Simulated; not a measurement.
# Band gap in an electric field: 1T-PbCl₂ bilayer, AA

Runs of 1T-PbCl₂ bilayer, AA, by PBE; each point is a run of its own. Spin–orbit coupling is left out, which changes the bands of Pb strongly.

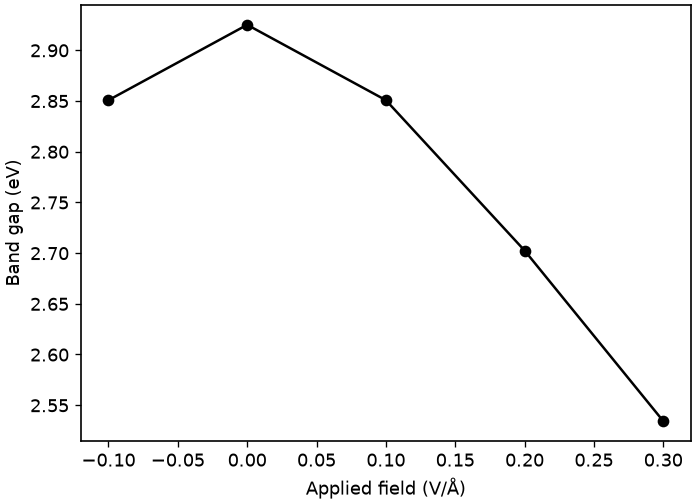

Without a field the gap is 2.93 eV; at 0.3 V/Å it is 2.53 eV.

Values given without a source come from calculations.

Wall times in the study that this comes from, which may hold more runs than are used here (PBE-D3(BJ), PbCl2, 6 atoms, k-mesh 18×18×1, cutoff 420 eV), all on 2 threads of Arm Neoverse N1, shared host:

| run | runs | wall time |
| --- | --- | --- |
| SCF, bands and DOS | 1 | 93 s |
| SCF and bands | 4 | 96 to 97 s each |
